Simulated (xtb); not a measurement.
**Run report: C$_{2}$H$_{5}$AlS, geometry relaxation (part 2 of 3)**

Continued. System: C$_{2}$H$_{5}$AlS, SMILES C=C[S][AlH2]. Method: GFN2-xTB, GBSA solvent methanol (xtb 6.7.1). The geometry was optimised with GFN2-xTB.

Geometry of the input (Å):
```
C  -0.2663  1.1811  0.0739
C  0.9503  0.7740  0.4012
S  1.4629  -0.8890  0.7182
Al -0.3763  -1.5675  -0.2853
H  -0.4950  2.2194  -0.0928
H  -1.1044  0.4835  -0.0116
H  1.7647  1.4744  0.5170
H  -1.5567  -2.1667  0.5004
H  -0.3791  -1.5092  -1.8209
```

What the program printed, continued
```
 iter      E             dE          RMSdq      gap      omega  full diag
   1    -11.2813988 -0.112814E+02  0.356E-02    3.89       0.0  T
   2    -11.2813993 -0.421923E-06  0.321E-02    3.89       1.0  T
   3    -11.2813993 -0.777822E-07  0.223E-02    3.89       1.5  T
   4    -11.2813992  0.170437E-06  0.100E-02    3.89       3.3  T
   5    -11.2813993 -0.173267E-06  0.327E-03    3.89      10.2  T
   6    -11.2813993 -0.861224E-08  0.146E-03    3.89      22.8  T
   7    -11.2813993 -0.147967E-08  0.383E-04    3.89      87.1  T
   8    -11.2813993 -0.110303E-09  0.212E-04    3.89     156.9  T
     SCC iter.                  ...        0 min,  0.026 sec
     gradient                   ...        0 min,  0.013 sec
 * total energy  :   -11.1445400 Eh     change       -0.1428662E-05 Eh
   gradient norm :     0.0005471 Eh/α   predicted    -0.1723084E-05 (  20.61%)
   displ. norm   :     0.0078025 α      lambda       -0.1651645E-05
   maximum displ.:     0.0049492 α      in ANC's #8, #1, #6, ...

   *** GEOMETRY OPTIMIZATION CONVERGED AFTER 6 ITERATIONS ***

------------------------------------------------------------------------
 total energy gain   :        -0.0002791 Eh       -0.1751 kcal/mol
 total RMSD          :         0.0464134 a0        0.0246 Å
 total power (kW/mol):        -0.1221144 (step)   -2.2758 (real)
------------------------------------------------------------------------

 ANCopt (total)                0 d,  0 h,  0 min,  0.322 sec
 optimizer setup                ...        0 min,  0.000 sec (  0.029%)
 model hessian                  ...        0 min,  0.001 sec (  0.250%)
 ANC generation                 ...        0 min,  0.002 sec (  0.546%)
 coordinate transformation      ...        0 min,  0.000 sec (  0.038%)
 single point calculation       ...        0 min,  0.311 sec ( 96.614%)
 optimization log               ...        0 min,  0.001 sec (  0.220%)
 hessian update                 ...        0 min,  0.000 sec (  0.029%)
 rational function              ...        0 min,  0.001 sec (  0.239%)

================
 final structure:
================
9
 xtb: 6.7.1
C           -0.26269851531595        1.17022712652813        0.06478878942558
C            0.95439855155230        0.77736569321176        0.40665806871614
S            1.47613097737041       -0.89443337927199        0.72432877194349
Al          -0.38062818469285       -1.51583438094029       -0.26991046775173
H           -0.50172933607275        2.20545769013559       -0.10451695696223
H           -1.09565368539896        0.45835820618506       -0.02876865865426
H            1.76609818488346        1.47842293120780        0.53021863651143
H           -1.55845009168124       -2.17071643322749        0.49080135749136
H           -0.39745690064442       -1.50884845382857       -1.81359854071978

 Bond Distances (Angstroems)
 ---------------------------
C1-C2=1.3238         C1-H5=1.0759         C1-H6=1.0997         C2-C1=1.3238         C2-S3=1.7799         C2-H7=1.0796
S3-C2=1.7799         S3-Al4=2.1960        Al4-S3=2.1960        Al4-H8=1.5475        Al4-H9=1.5438        H5-C1=1.0759
H6-C1=1.0997         H7-C2=1.0796         H8-Al4=1.5475        H9-Al4=1.5438
 C  H  Rav=1.0851 sigma=0.0105  Rmin=1.0759  Rmax=1.0997     3
 C  C  Rav=1.3238 sigma=0.0000  Rmin=1.3238  Rmax=1.3238     1
 Al H  Rav=1.5457 sigma=0.0019  Rmin=1.5438  Rmax=1.5475     2
 S  C  Rav=1.7799 sigma=0.0000  Rmin=1.7799  Rmax=1.7799     1
 S  Al Rav=2.1960 sigma=0.0000  Rmin=2.1960  Rmax=2.1960     1

 selected bond angles (degree)
 --------------------
H5-C1-C2=122.04                H6-C1-C2=121.75                H6-C1-H5=116.18                S3-C2-C1=126.46
H7-C2-C1=121.87                H7-C2-S3=111.66                Al4-S3-C2= 86.40               H8-Al4-S3=122.73
H9-Al4-S3=117.43               H9-Al4-H8=119.02

 selected dihedral angles (degree)
 ---------------------------------
S3-C2-C1-H5=179.58            S3-C2-C1-H6=  1.70            H7-C2-C1-H5=359.89            H7-C2-C1-H6=182.02
Al4-S3-C2-C1= 15.63           Al4-S3-C2-H7=195.35           H8-Al4-S3-C2=249.35           H9-Al4-S3-C2= 79.79
           -------------------------------------------------
          |                Final Singlepoint                |
           -------------------------------------------------

          ...................................................
          :                      SETUP                      :
          :.................................................:
          :  # basis functions                  33          :
          :  # atomic orbitals                  31          :
          :  # shells                           15          :
          :  # electrons                        22          :
          :  max. iterations                   250          :
          :  Hamiltonian                  GFN2-xTB          :
          :  restarted?                      false          :
          :  GBSA solvation                   true          :
          :  PC potential                    false          :
          :  electronic temp.          300.0000000     K    :
          :  accuracy                    1.0000000          :
          :  -> integral cutoff          0.2500000E+02      :
          :  -> integral neglect         0.1000000E-07      :
          :  -> SCF convergence          0.1000000E-05 Eh   :
          :  -> wf. convergence          0.1000000E-03 e    :
          :  Broyden damping             0.4000000          :
          :  net charge                          0          :
          :  unpaired electrons                  0          :
          ...................................................

 iter      E             dE          RMSdq      gap      omega  full diag
   1    -11.2813993 -0.112814E+02  0.600E-05    3.89       0.0  T
   2    -11.2813993 -0.445866E-12  0.387E-05    3.89     861.0  T
   3    -11.2813993  0.349942E-12  0.268E-05    3.89    1243.2  T

   *** convergence criteria satisfied after 3 iterations ***

         #    Occupation            Energy/Eh            Energy/eV
      -------------------------------------------------------------
         1        2.0000           -0.7211364             -19.6231
       ...           ...                  ...                  ...
         5        2.0000           -0.5197518             -14.1432
         6        2.0000           -0.5115473             -13.9199
         7        2.0000           -0.4734353             -12.8828
         8        2.0000           -0.4632773             -12.6064
         9        2.0000           -0.4352948             -11.8450
        10        2.0000           -0.4089711             -11.1287
        11        2.0000           -0.3962635             -10.7829 (HOMO)
        12                         -0.2532304              -6.8907 (LUMO)
        13                         -0.2285355              -6.2188
        14                         -0.2075528              -5.6478
        15                         -0.1986293              -5.4050
        16                         -0.1753536              -4.7716
       ...                                ...                  ...
        31                          1.0118177              27.5330
      -------------------------------------------------------------
                  HL-Gap            0.1430331 Eh            3.8921 eV
             Fermi-level           -0.3247470 Eh           -8.8368 eV

 SCC (total)                   0 d,  0 h,  0 min,  0.030 sec
 SCC setup                      ...        0 min,  0.000 sec (  1.022%)
 Dispersion                     ...        0 min,  0.000 sec (  0.168%)
 classical contributions        ...        0 min,  0.000 sec (  0.060%)
 integral evaluation            ...        0 min,  0.011 sec ( 35.215%)
 iterations                     ...        0 min,  0.009 sec ( 28.734%)
 molecular gradient             ...        0 min,  0.010 sec ( 33.794%)
 printout                       ...        0 min,  0.000 sec (  0.776%)

         :::::::::::::::::::::::::::::::::::::::::::::::::::::
         ::                     SUMMARY                     ::
         :::::::::::::::::::::::::::::::::::::::::::::::::::::
         :: total energy             -11.144539987096 Eh    ::
         :: total w/o Gsasa/hb       -11.136980049804 Eh    ::
         :: gradient norm              0.000548520384 Eh/a0 ::
         :: HOMO-LUMO gap              3.892128853574 eV    ::
         ::.................................................::
         :: SCC energy               -11.281395728179 Eh    ::
         :: -> isotropic ES            0.035639180246 Eh    ::
         :: -> anisotropic ES          0.003216028487 Eh    ::
         :: -> anisotropic XC          0.002391066896 Eh    ::
         :: -> dispersion             -0.006154939696 Eh    ::
         :: -> Gsolv                  -0.010516742321 Eh    ::
         ::    -> Gelec               -0.002956805028 Eh    ::
         ::    -> Gsasa               -0.008595511583 Eh    ::
         ::    -> Ghb                 -0.002321355232 Eh    ::
         ::    -> Gshift               0.003356929523 Eh    ::
         :: repulsion energy           0.136855741083 Eh    ::
         :: add. restraining           0.000000000000 Eh    ::
         :: total charge              -0.000000000000 e     ::
         :::::::::::::::::::::::::::::::::::::::::::::::::::::

           -------------------------------------------------
          |                Property Printout                |
           -------------------------------------------------

    * Orbital Energies and Occupations

         #    Occupation            Energy/Eh            Energy/eV
      -------------------------------------------------------------
         1        2.0000           -0.7211364             -19.6231
         2        2.0000           -0.6499222             -17.6853
         3        2.0000           -0.5843538             -15.9011
         4        2.0000           -0.5448007             -14.8248
         5        2.0000           -0.5197518             -14.1432
         6        2.0000           -0.5115473             -13.9199
         7        2.0000           -0.4734353             -12.8828
         8        2.0000           -0.4632773             -12.6064
         9        2.0000           -0.4352948             -11.8450
        10        2.0000           -0.4089711             -11.1287
        11        2.0000           -0.3962635             -10.7829 (HOMO)
        12                         -0.2532304              -6.8907 (LUMO)
        13                         -0.2285355              -6.2188
        14                         -0.2075528              -5.6478
        15                         -0.1986293              -5.4050
        16                         -0.1753536              -4.7716
        17                         -0.1475138              -4.0141
        18                         -0.1435712              -3.9068
        19                         -0.0666934              -1.8148
        20                         -0.0019638              -0.0534
        21                          0.0298085               0.8111
        22                          0.0529356               1.4405
       ...                                ...                  ...
        31                          1.0118177              27.5330
      -------------------------------------------------------------
                  HL-Gap            0.1430331 Eh            3.8921 eV
             Fermi-level           -0.3247470 Eh           -8.8368 eV

     #   Z          covCN         q      C6AA      α(0)
     1   6 C        3.025    -0.099    30.456     9.052
     2   6 C        3.017     0.024    27.449     8.594
     3  16 S        1.841    -0.251   151.843    20.740
     4  13 Al       3.052     0.433    91.969    19.543
     5   1 H        0.926     0.103     1.756     2.072
     6   1 H        1.068     0.075     2.016     2.217
     7   1 H        0.926     0.104     1.747     2.067
     8   1 H        0.881    -0.193    10.313     5.027
     9   1 H        0.882    -0.196    10.589     5.094

 Mol. C6AA /au·bohr⁶  :       1843.019585
 Mol. C8AA /au·bohr⁸  :      74259.151167
 Mol. α(0) /au        :         74.406952

Wiberg/Mayer (AO) data.
largest (>0.10) Wiberg bond orders for each atom

 ---------------------------------------------------------------------------
     #   Z sym  total        # sym  WBO       # sym  WBO       # sym  WBO
 ---------------------------------------------------------------------------
     1   6 C    3.979 --     2 C    1.887     5 H    0.953     6 H    0.854
                             4 Al   0.159     3 S    0.112
     2   6 C    3.967 --     1 C    1.887     3 S    1.010     7 H    0.951
                             4 Al   0.112
     3  16 S    2.358 --     4 Al   1.113     2 C    1.010     1 C    0.112
     4  13 Al   3.259 --     3 S    1.113     8 H    0.871     9 H    0.870
                             1 C    0.159     6 H    0.116     2 C    0.112
     5   1 H    0.989 --     1 C    0.953
     6   1 H    0.994 --     1 C    0.854     4 Al   0.116
     7   1 H    0.989 --     2 C    0.951
     8   1 H    0.963 --     4 Al   0.871
     9   1 H    0.961 --     4 Al   0.870
 ---------------------------------------------------------------------------

Topologies differ in total number of bonds
Writing topology from bond orders to xtbtopo.mol

molecular dipole:
                 x           y           z       tot (Debye)
 q only:       -0.112       1.140       0.016
   full:       -0.463       1.070      -0.142       2.984
molecular quadrupole (traceless):
                xx          xy          yy          xz          yz          zz
 q only:       -0.640      -0.107       2.520      -0.548       0.345      -1.879
  q+dip:       -1.098       1.305       3.235      -1.674       0.475      -2.136
   full:       -2.474      -0.409       6.401      -1.045       1.374      -3.926

           -------------------------------------------------
          |                Geometry Summary                 |
           -------------------------------------------------

      molecular mass/u    :       88.1075015
   center of mass at/Å    :        0.4944907      -0.5189228       0.2346231
  moments of inertia/u·Å² :        0.8676234E+02   0.1103340E+03   0.1889761E+03
rotational constants/cm⁻¹ :        0.1942966E+00   0.1527873E+00   0.8920508E-01

 * 7 selected distances

     #   Z          #   Z                                           value/Å
     1   6 C        2   6 C                                       1.3238355
     3  16 S        4  13 Al                                      2.1959523 (max)
     1   6 C        5   1 H                                       1.0758730 (min)
     1   6 C        6   1 H                                       1.0996931
     2   6 C        7   1 H                                       1.0796319
     4  13 Al       8   1 H                                       1.5475199
     4  13 Al       9   1 H                                       1.5437957

 * 4 distinct bonds (by element types)

   Z      Z             #   av. dist./Å        max./Å        min./Å
   1 H    6 C           3     1.0850660     1.0996931     1.0758730
   6 C    6 C           1     1.3238355     1.3238355     1.3238355
   1 H   13 Al          2     1.5456578     1.5475199     1.5437957
  13 Al  16 S           1     2.1959523     2.1959523     2.1959523

optimized geometry written to: xtbopt.xyz

           -------------------------------------------------
          | TOTAL ENERGY              -11.144539987096 Eh   |
          | GRADIENT NORM               0.000548520384 Eh/α |
          | HOMO-LUMO GAP               3.892128853574 eV   |
           -------------------------------------------------

------------------------------------------------------------------------
------------------------------------------------------------------------
 total:
 *  cpu-time:     0 d,  0 h,  0 min,  0.144 sec
 * ratio c/w:     0.254 speedup
 SCF:
 *  cpu-time:     0 d,  0 h,  0 min,  0.019 sec
 * ratio c/w:     0.176 speedup
 ANC optimizer:
 *  cpu-time:     0 d,  0 h,  0 min,  0.099 sec
 * ratio c/w:     0.265 speedup
```

File xtbopt.xyz
```
9
 energy: -11.144539987096 gnorm: 0.000548520384 xtb: 6.7.1
C           -0.26269851531595        1.17022712652813        0.06478878942558
C            0.95439855155230        0.77736569321176        0.40665806871614
S            1.47613097737041       -0.89443337927199        0.72432877194349
Al          -0.38062818469285       -1.51583438094029       -0.26991046775173
H           -0.50172933607275        2.20545769013559       -0.10451695696223
H           -1.09565368539896        0.45835820618506       -0.02876865865426
H            1.76609818488346        1.47842293120780        0.53021863651143
H           -1.55845009168124       -2.17071643322749        0.49080135749136
H           -0.39745690064442       -1.50884845382857       -1.81359854071978
```

Standard error
```
normal termination of xtb
```

Trajectory as extended XYZ (Å, eV, eV/Å), 6 frames, from step=0 to step=5
```
9
Properties=species:S:1:pos:R:3 step=0 energy=-303.25079
C    -0.2663    1.1810    0.0740
C     0.9503    0.7740    0.4012
S     1.4629   -0.8890    0.7182
Al   -0.3763   -1.5675   -0.2853
H    -0.4950    2.2194   -0.0928
H    -1.1044    0.4835   -0.0116
H     1.7647    1.4744    0.5170
H    -1.5567   -2.1667    0.5004
H    -0.3791   -1.5092   -1.8209
9
Properties=species:S:1:pos:R:3 step=1 energy=-303.25470
C    -0.2597    1.1832    0.0747
C     0.9552    0.7717    0.4020
S     1.4649   -0.8971    0.7159
Al   -0.3940   -1.5021   -0.2728
H    -0.4835    2.2228   -0.0889
H    -1.1034    0.4894   -0.0105
H     1.7728    1.4676    0.5199
H    -1.5578   -2.1943    0.4758
H    -0.3947   -1.5412   -1.8162
9
Properties=species:S:1:pos:R:3 step=2 energy=-303.25776
C    -0.2614    1.1783    0.0695
C     0.9554    0.7760    0.4032
S     1.4716   -0.8920    0.7220
Al   -0.3804   -1.5262   -0.2721
H    -0.4922    2.2163   -0.0948
H    -1.1014    0.4759   -0.0154
H     1.7689    1.4765    0.5223
H    -1.5622   -2.1805    0.4795
H    -0.3983   -1.5244   -1.8143
9
Properties=species:S:1:pos:R:3 step=3 energy=-303.25816
C    -0.2621    1.1761    0.0689
C     0.9549    0.7767    0.4043
S     1.4716   -0.8936    0.7222
Al   -0.3824   -1.5247   -0.2729
H    -0.4948    2.2132   -0.0984
H    -1.0999    0.4702   -0.0199
H     1.7682    1.4772    0.5244
H    -1.5606   -2.1774    0.4870
H    -0.3949   -1.5176   -1.8157
9
Properties=species:S:1:pos:R:3 step=4 energy=-303.25834
C    -0.2622    1.1705    0.0631
C     0.9553    0.7776    0.4036
S     1.4746   -0.8948    0.7252
Al   -0.3807   -1.5177   -0.2699
H    -0.5013    2.2062   -0.1035
H    -1.0960    0.4582   -0.0279
H     1.7660    1.4793    0.5313
H    -1.5590   -2.1713    0.4922
H    -0.3965   -1.5079   -1.8140
9
Properties=species:S:1:pos:R:3 step=5 energy=-303.25838
C    -0.2627    1.1702    0.0648
C     0.9544    0.7774    0.4067
S     1.4761   -0.8944    0.7243
Al   -0.3806   -1.5158   -0.2699
H    -0.5017    2.2055   -0.1045
H    -1.0957    0.4584   -0.0288
H     1.7661    1.4784    0.5302
H    -1.5584   -2.1707    0.4908
H    -0.3975   -1.5089   -1.8136
```

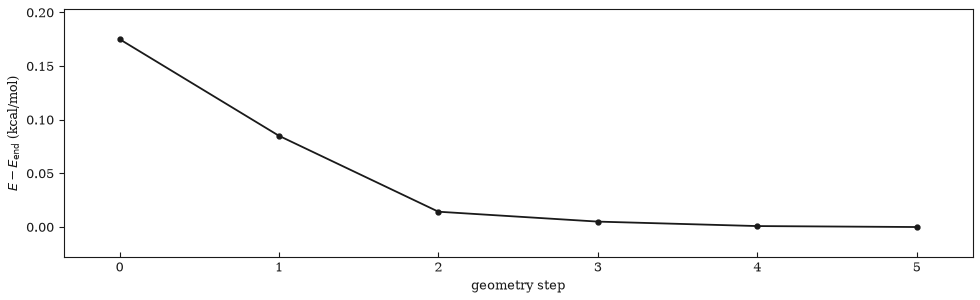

**Figure 1.** Progress of the relaxation, step by step (steps are counted from 0).

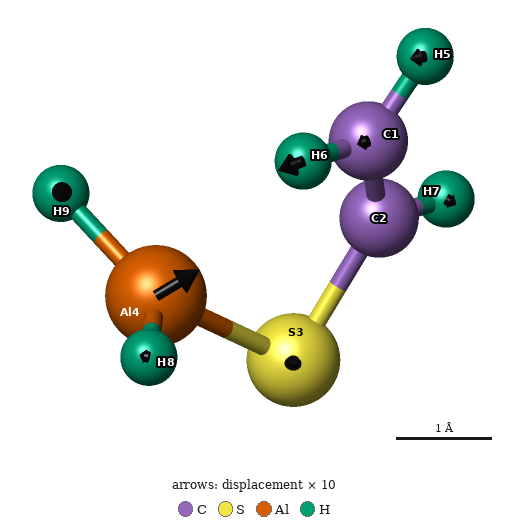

**Figure 2.** The starting structure with the displacements as black arrows, magnified 10 times (ball-and-stick view, seen at a tilt). The two geometries are laid on each other by the best rigid fit. The energy falls by 0.18 kcal/mol in 5 geometry steps. Al4 moves most after the best rigid fit: 0.054 Å. By element the largest moves are Al 0.054 Å, H 0.030 Å, S 0.016 Å, C 0.013 Å. Among the contacts that change: C2–S3 1.769 → 1.780 Å, Al4–H8 1.539 → 1.548 Å, Al4–H9 1.537 → 1.544 Å, S3–Al4 2.202 → 2.196 Å. Among the angles that change: H8–Al4–H9 121.6° → 119.0°. (Atoms are counted from 1 in the order of the input.)
